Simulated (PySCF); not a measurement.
Geometry relaxation, with input and output: C₂H₅NO (part 1 of 2)

C₂H₅NO (Acetaldoxime), computed with HF/6-31G*, RHF (PySCF 2.14.0).

The geometry comes from this level: GFN2-xTB symmetrised. Figures and captions count atoms from 1; the log counts them from 0 in places.

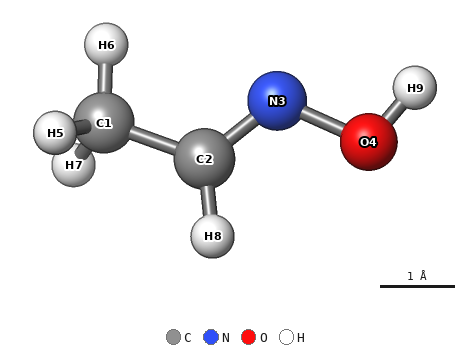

Figure 1. The input geometry (ball-and-stick view, seen at a tilt; atoms are numbered from 1 in the order of the input).

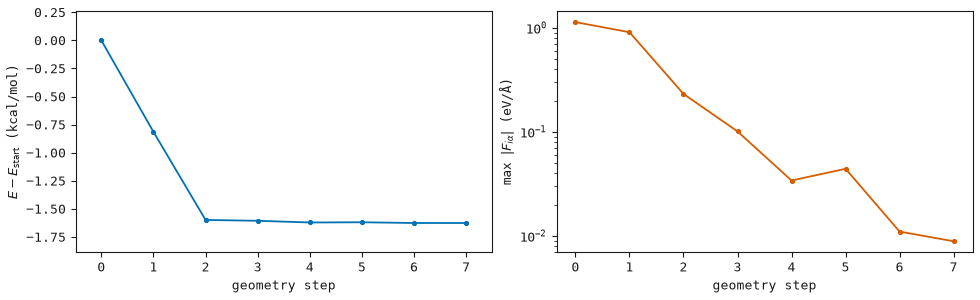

Figure 2. Progress of the relaxation, step by step (steps are counted from 0).

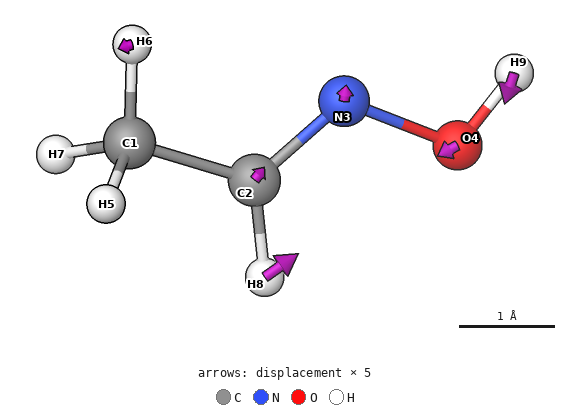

Figure 3. The starting structure with the displacements as pink arrows, magnified 5 times (ball-and-stick view, seen at a tilt). The two geometries are laid on each other by the best rigid fit. The atom that moves furthest after the best rigid fit is H8 (0.090 Å). Largest moves by element: H 0.090 Å, O 0.051 Å, C 0.037 Å, N 0.037 Å. Among the contacts that change: N3–O4 1.395 → 1.374 Å, O4–H9 0.967 → 0.947 Å, C1–C2 1.484 → 1.497 Å, C2–N3 1.260 → 1.251 Å. Among the angles that change: C2–N3–O4 115.7° → 111.8°, N3–C2–H8 122.2° → 120.1°. After 7 geometry steps the energy has fallen by 1.63 kcal/mol. Largest force component: 1.1 eV/Å at the start, 0.0089 eV/Å at the end. (Atoms are counted from 1 in the order of the input.)

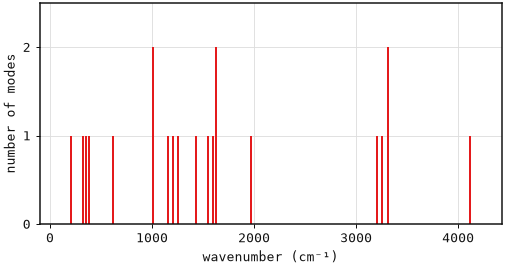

Figure 4. Harmonic vibrational wavenumbers from the force constants; neighbouring modes closer than 18 cm⁻¹ are counted in one stick. 21 modes from 209 to 4113 cm⁻¹, none imaginary.

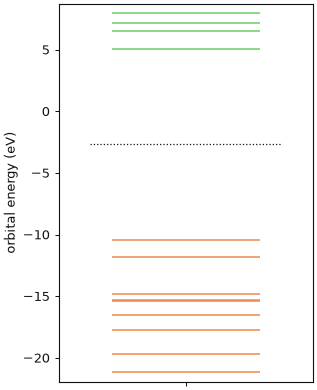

Figure 5. Orbital energies near the frontier; the dotted line parts filled from empty levels, and levels within 0.02 eV of each other stand side by side. Highest filled −10.42 eV, lowest empty 5.04 eV, 15.46 eV apart.

The input and output of the run follow.

**Input (calc.py)**
```python
from pyscf import gto, scf, symm
from pyscf.hessian import thermo
from pyscf.geomopt.geometric_solver import kernel as optimise

molecule = gto.Mole()
molecule.atom = 'start.xyz'
molecule.spin = 0
molecule.basis = '6-31g*'
molecule.max_memory = 1860
molecule.verbose = 3
molecule.build()

myscf = scf.RHF(molecule)
myscf.conv_tol = 1e-10
converged, mol_eq = optimise(myscf, maxsteps=80)
print('converged:', converged)
print(mol_eq.tostring())

myscf.reset(mol_eq)
molecule = mol_eq
myscf.kernel()
e_tot = myscf.e_tot
print(f'total energy: {e_tot:.8f} hartree')
hess = myscf.Hessian().kernel()
modes = thermo.harmonic_analysis(molecule, hess)
thermo.dump_normal_mode(molecule, modes)
symm.geom.TOLERANCE = 1e-3  # for the symmetry number
th = thermo.thermo(myscf, modes['freq_au'], 298.15, 101325)
thermo.dump_thermo(molecule, th)
```

**File start.xyz**
```
9

C     -1.462899     0.795857     0.936386
C     -0.643659    -0.022343     0.008846
N      0.613231     0.060407     0.038126
O      1.294511    -0.743923    -0.875174
H     -2.073682     0.143602     1.560157
H     -0.821949     1.405997     1.566396
H     -2.133622     1.437812     0.367727
H     -1.166629    -0.683213    -0.684794
H      2.227861    -0.552353    -0.710834
```

Launched with:
```bash
OMP_NUM_THREADS=1 python calc.py
```

**Output**
```
#|     Arguments passed to driver run_optimizer():      |#
customengine              <pyscf.geomopt.geometric_solver.PySCFEngine object>
maxiter                   80
----------------------------------------------------------
Custom engine selected.
Bonds will be generated from interatomic distances less than 1.20 times sum of covalent radii
27 internal coordinates being used (instead of 27 Cartesians)
Internal coordinate system (atoms numbered from 1):
Distance 1-2
Distance 1-5
Distance 1-6
Distance 1-7
Distance 2-3
Distance 2-8
Distance 3-4
Distance 4-9
Angle 2-1-5
Angle 2-1-6
Angle 2-1-7
Angle 5-1-6
Angle 5-1-7
Angle 6-1-7
Angle 1-2-8
Angle 3-2-8
Angle 2-3-4
Angle 3-4-9
Out-of-Plane 2-1-3-8
Dihedral 5-1-2-3
Dihedral 5-1-2-8
Dihedral 6-1-2-3
Dihedral 6-1-2-8
Dihedral 7-1-2-3
Dihedral 7-1-2-8
Dihedral 1-2-3-4
Dihedral 8-2-3-4
Dihedral 2-3-4-9
Translation-X 1-9
Translation-Y 1-9
Translation-Z 1-9
Rotation-A 1-9
Rotation-B 1-9
Rotation-C 1-9
<class 'geometric.internal.Distance'> : 8
<class 'geometric.internal.Angle'> : 10
<class 'geometric.internal.OutOfPlane'> : 1
<class 'geometric.internal.Dihedral'> : 9
<class 'geometric.internal.TranslationX'> : 1
<class 'geometric.internal.TranslationY'> : 1
<class 'geometric.internal.TranslationZ'> : 1
<class 'geometric.internal.RotationA'> : 1
<class 'geometric.internal.RotationB'> : 1
<class 'geometric.internal.RotationC'> : 1
> ===== Optimization Info: ====
> Job type: Energy minimization
> Maximum number of optimization cycles: 80
> Initial / maximum trust radius (Angstrom): 0.100 / 0.300
> Convergence Criteria:
> Will converge when all 5 criteria are reached:
>  |Delta-E| < 1.00e-06
>  RMS-Grad  < 3.00e-04
>  Max-Grad  < 4.50e-04
>  RMS-Disp  < 1.20e-03
>  Max-Disp  < 1.80e-03
> === End Optimization Info ===

Geometry optimization cycle 1
Cartesian coordinates (Angstrom)
 Atom        New coordinates             dX        dY        dZ
   C  -1.462899   0.795857   0.936386    0.000000  0.000000  0.000000
   C  -0.643659  -0.022343   0.008846    0.000000  0.000000  0.000000
   N   0.613231   0.060407   0.038126    0.000000  0.000000  0.000000
   O   1.294511  -0.743923  -0.875174    0.000000  0.000000  0.000000
   H  -2.073682   0.143602   1.560157    0.000000  0.000000 -0.000000
   H  -0.821949   1.405997   1.566396    0.000000 -0.000000  0.000000
   H  -2.133622   1.437812   0.367727    0.000000  0.000000  0.000000
   H  -1.166629  -0.683213  -0.684794    0.000000  0.000000  0.000000
   H   2.227861  -0.552353  -0.710834    0.000000  0.000000  0.000000

WARN: Mole.unit (angstrom) is changed to Bohr

converged SCF energy = -207.879890554309
--------------- RHF_Scanner gradients ---------------
         x                y                z
0 C     0.0031711170    -0.0040975848    -0.0058812774
1 C    -0.0193298921     0.0142607781     0.0167079686
2 N    -0.0020231888     0.0022131761     0.0029511429
3 O     0.0012572846    -0.0098779715    -0.0111870919
4 H    -0.0006126672    -0.0031416695     0.0005695703
5 H     0.0031925389     0.0013416160     0.0012961524
6 H    -0.0004945902     0.0004653533    -0.0025571518
7 H    -0.0072359804    -0.0032776863    -0.0031202632
8 H     0.0220753783     0.0021139885     0.0012209500
----------------------------------------------
cycle 1: E = -207.879890554  dE = -207.88  norm(grad) = 0.0419163
Step    0 : Gradient = 1.397e-02/2.926e-02 (rms/max) Energy = -207.8798905543
Hessian Eigenvalues: 2.30000e-02 2.30000e-02 2.30000e-02 ... 4.65092e-01 5.40204e-01 7.96657e-01

Geometry optimization cycle 2
Cartesian coordinates (Angstrom)
 Atom        New coordinates             dX        dY        dZ
   C  -1.463509   0.792973   0.934635   -0.000610 -0.002884 -0.001751
   C  -0.576137  -0.000567   0.023573    0.067522  0.021776  0.014727
   N   0.665366   0.098311   0.066721    0.052135  0.037904  0.028595
   O   1.203523  -0.747143  -0.866206   -0.090988 -0.003220  0.008968
   H  -2.075630   0.131866   1.540772   -0.001948 -0.011736 -0.019385
   H  -0.875473   1.423000   1.587515   -0.053524  0.017003  0.021119
   H  -2.139680   1.416797   0.357850   -0.006058 -0.021015 -0.009877
   H  -1.035713  -0.674014  -0.684932    0.130916  0.009199 -0.000138
   H   2.130415  -0.599380  -0.753093   -0.097446 -0.047027 -0.042259
converged SCF energy = -207.881188084626
--------------- RHF_Scanner gradients ---------------
         x                y                z
0 C    -0.0013284571     0.0000066592     0.0007264356
1 C     0.0162081232    -0.0065582700    -0.0079125366
2 N     0.0081754093     0.0028350578     0.0016903499
3 O    -0.0176593436    -0.0007933506     0.0006789267
4 H    -0.0003049904     0.0004585113    -0.0000258081
5 H    -0.0004682464    -0.0004730051    -0.0004703495
6 H    -0.0001342563    -0.0002029265     0.0003164702
7 H    -0.0004775687    -0.0000304629    -0.0003785036
8 H    -0.0040106701     0.0047577868     0.0053750154
----------------------------------------------
cycle 2: E = -207.881188085  dE = -0.00129753  norm(grad) = 0.0288167
Step    1 : Displace = 7.747e-02/1.312e-01 (rms/max) Trust = 1.000e-01 (=) Grad = 9.606e-03/1.919e-02 (rms/max) E (change) = -207.8811880846 (-1.298e-03) Quality = 0.342
Hessian Eigenvalues: 2.29999e-02 2.30000e-02 2.30363e-02 ... 5.16860e-01 5.57972e-01 8.46727e-01

Geometry optimization cycle 3
Cartesian coordinates (Angstrom)
 Atom        New coordinates             dX        dY        dZ
   C  -1.465305   0.795398   0.936323   -0.001797  0.002426  0.001687
   C  -0.610873  -0.018458   0.012269   -0.034736 -0.017891 -0.011304
   N   0.634660   0.077177   0.057753   -0.030706 -0.021134 -0.008968
   O   1.250752  -0.736873  -0.866707    0.047229  0.010270 -0.000501
   H  -2.079535   0.147650   1.554341   -0.003905  0.015784  0.013569
   H  -0.853300   1.414557   1.578049    0.022174 -0.008443 -0.009466
   H  -2.137871   1.432443   0.369915    0.001809  0.015646  0.012066
   H  -1.080552  -0.687240  -0.692190   -0.044839 -0.013226 -0.007258
   H   2.175186  -0.582811  -0.742918    0.044771  0.016569  0.010175
converged SCF energy = -207.882437547571
--------------- RHF_Scanner gradients ---------------
         x                y                z
0 C     0.0007355248     0.0010401769     0.0006455299
1 C     0.0002862873    -0.0012676987    -0.0014666308
2 N    -0.0040712326     0.0005735829     0.0016281978
3 O     0.0045071212     0.0001052660    -0.0006096164
4 H     0.0001231363     0.0002791217    -0.0001701306
5 H    -0.0006988940     0.0001319119     0.0001967330
6 H    -0.0000106254    -0.0001005542     0.0003281131
7 H     0.0004109610     0.0003647679     0.0006759014
8 H    -0.0012822786    -0.0011265744    -0.0012280975
----------------------------------------------
cycle 3: E = -207.882437548  dE = -0.00124946  norm(grad) = 0.00721778
Step    2 : Displace = 3.588e-02/4.895e-02 (rms/max) Trust = 1.000e-01 (=) Grad = 2.406e-03/4.549e-03 (rms/max) E (change) = -207.8824375476 (-1.249e-03) Quality = 0.844
Hessian Eigenvalues: 2.29999e-02 2.30000e-02 2.31802e-02 ... 5.21641e-01 6.06319e-01 8.35328e-01

Geometry optimization cycle 4
Cartesian coordinates (Angstrom)
 Atom        New coordinates             dX        dY        dZ
   C  -1.468415   0.794943   0.937207   -0.003110 -0.000455  0.000884
   C  -0.604368  -0.008316   0.016293    0.006505  0.010142  0.004023
   N   0.642953   0.083768   0.050806    0.008292  0.006591 -0.006947
   O   1.246156  -0.745610  -0.865466   -0.004596 -0.008737  0.001241
   H  -2.078882   0.140684   1.553023    0.000653 -0.006966 -0.001318
   H  -0.858808   1.416517   1.579594   -0.005509  0.001960  0.001545
   H  -2.143114   1.428060   0.368233   -0.005243 -0.004382 -0.001683
   H  -1.074976  -0.678568  -0.688186    0.005576  0.008672  0.004004
   H   2.172617  -0.589635  -0.744668   -0.002569 -0.006824 -0.001750
converged SCF energy = -207.882449637833
--------------- RHF_Scanner gradients ---------------
         x                y                z
0 C    -0.0012327449    -0.0008135971    -0.0000388299
1 C    -0.0000301779     0.0017658441     0.0019657999
2 N     0.0002671828    -0.0002328370    -0.0015054942
3 O     0.0006486987    -0.0010171687    -0.0003185900
4 H    -0.0002859447     0.0000457878     0.0001922045
5 H     0.0002078294    -0.0001866694    -0.0002286528
6 H    -0.0001009793     0.0000384854    -0.0000818750
7 H     0.0000245702     0.0003711595    -0.0000747896
8 H     0.0005015659     0.0000289952     0.0000902271
----------------------------------------------
cycle 4: E = -207.882449638  dE = -1.20903e-05  norm(grad) = 0.00371344
Step    3 : Displace = 9.108e-03/1.272e-02 (rms/max) Trust = 1.414e-01 (+) Grad = 1.238e-03/2.643e-03 (rms/max) E (change) = -207.8824496378 (-1.209e-05) Quality = 0.219
Hessian Eigenvalues: 2.29987e-02 2.30000e-02 2.57143e-02 ... 5.07038e-01 5.39246e-01 8.47136e-01

Geometry optimization cycle 5
Cartesian coordinates (Angstrom)
 Atom        New coordinates             dX        dY        dZ
   C  -1.466220   0.794375   0.936304    0.002195 -0.000568 -0.000903
   C  -0.607331  -0.011576   0.013367   -0.002963 -0.003260 -0.002926
   N   0.639272   0.084067   0.052247   -0.003681  0.000298  0.001441
   O   1.244943  -0.743000  -0.863242   -0.001213  0.002610  0.002224
   H  -2.076582   0.141661   1.553703    0.002300  0.000978  0.000680
   H  -0.853304   1.414494   1.577105    0.005505 -0.002022 -0.002490
   H  -2.140650   1.429241   0.369041    0.002464  0.001181  0.000808
   H  -1.077758  -0.682003  -0.691367   -0.002782 -0.003435 -0.003181
   H   2.170792  -0.585416  -0.740322   -0.001825  0.004219  0.004346
converged SCF energy = -207.882473533082
--------------- RHF_Scanner gradients ---------------
         x                y                z
0 C    -0.0002033044    -0.0005348579     0.0001185204
1 C     0.0001119219     0.0004752555     0.0006020684
2 N     0.0002656305     0.0004551056    -0.0006151987
3 O    -0.0003961659    -0.0006632057     0.0000188885
4 H    -0.0001065039    -0.0000345397     0.0000629015
5 H     0.0001523982    -0.0000265105    -0.0000594741
6 H     0.0000250315    -0.0000206468    -0.0001465018
7 H    -0.0002142531     0.0001648956    -0.0002351376
8 H     0.0003652451     0.0001845038     0.0002539333
----------------------------------------------
cycle 5: E = -207.882473533  dE = -2.38952e-05  norm(grad) = 0.00161939
Step    4 : Displace = 4.570e-03/6.397e-03 (rms/max) Trust = 4.554e-03 (-) Grad = 5.398e-04/8.100e-04 (rms/max) E (change) = -207.8824735331 (-2.390e-05) Quality = 0.790
Hessian Eigenvalues: 2.29987e-02 2.30000e-02 2.55675e-02 ... 5.28744e-01 6.39202e-01 8.63927e-01

Geometry optimization cycle 6
Cartesian coordinates (Angstrom)
 Atom        New coordinates             dX        dY        dZ
   C  -1.466268   0.795181   0.935612   -0.000048  0.000806 -0.000693
   C  -0.606820  -0.016200   0.016980    0.000511 -0.004624  0.003613
   N   0.639597   0.075991   0.060612    0.000325 -0.008076  0.008366
   O   1.244112  -0.735824  -0.868609   -0.000831  0.007176 -0.005367
   H  -2.080770   0.145632   1.551899   -0.004188  0.003971 -0.001804
   H  -0.854206   1.414232   1.578072   -0.000902 -0.000262  0.000967
   H  -2.137099   1.431807   0.366219    0.003551  0.002566 -0.002822
   H  -1.075451  -0.685976  -0.689060    0.002306 -0.003973  0.002307
   H   2.170069  -0.583001  -0.744889   -0.000723  0.002415 -0.004567
converged SCF energy = -207.882470548245
--------------- RHF_Scanner gradients ---------------
         x                y                z
0 C    -0.0001737863     0.0004786935    -0.0004243681
1 C     0.0005595859    -0.0000120261    -0.0000430129
2 N    -0.0001939856    -0.0008593726     0.0005161924
3 O    -0.0000073815     0.0006245408    -0.0002504658
4 H     0.0001233298    -0.0000427452    -0.0001086460
5 H    -0.0000414865    -0.0000128357    -0.0000087863
6 H    -0.0001362922     0.0000788763     0.0001626450
7 H     0.0000761719    -0.0002356742     0.0002691608
8 H    -0.0002061555    -0.0000194567    -0.0001127192
----------------------------------------------
cycle 6: E = -207.882470548  dE = 2.98484e-06  norm(grad) = 0.00158791
Step    5 : Displace = 6.420e-03/1.148e-02 (rms/max) Trust = 6.440e-03 (+) Grad = 5.293e-04/1.021e-03 (rms/max) E (change) = -207.8824705482 (+2.985e-06) Quality = -0.177
Hessian Eigenvalues: 2.29965e-02 2.30000e-02 2.57649e-02 ... 5.33035e-01 6.18883e-01 8.65249e-01

Geometry optimization cycle 7
Cartesian coordinates (Angstrom)
 Atom        New coordinates             dX        dY        dZ
   C  -1.465973   0.794654   0.936000    0.000295 -0.000527  0.000388
   C  -0.608059  -0.014839   0.014323   -0.001239  0.001361 -0.002658
   N   0.638389   0.079888   0.056542   -0.001208  0.003897 -0.004070
   O   1.245110  -0.738751  -0.865597    0.000998 -0.002927  0.003012
   H  -2.078820   0.144589   1.553531    0.001950 -0.001044  0.001632
   H  -0.852936   1.413950   1.577296    0.001269 -0.000282 -0.000776
   H  -2.138318   1.430891   0.368029   -0.001219 -0.000917  0.001810
   H  -1.077012  -0.684976  -0.691143   -0.001561  0.000999 -0.002083
   H   2.170784  -0.583561  -0.742144    0.000715 -0.000560  0.002745
converged SCF energy = -207.882480793549
--------------- RHF_Scanner gradients ---------------
         x                y                z
0 C     0.0000346271     0.0001109676     0.0000070844
1 C     0.0000652373    -0.0000772890    -0.0001520590
2 N    -0.0002008362    -0.0000767527     0.0001321998
3 O     0.0002142629     0.0001119994    -0.0000130733
4 H     0.0000062803     0.0000223494     0.0000018579
5 H    -0.0000515521     0.0000085627     0.0000157232
6 H     0.0000032009    -0.0000190250     0.0000309410
7 H     0.0000374342    -0.0000112826     0.0000606265
8 H    -0.0001086545    -0.0000695298    -0.0000833005
```

Cost: the PySCF run behind this (9 atoms in its input) took 39 s of wall time on one thread of Arm Neoverse V2. The host was shared, so the time is rough.
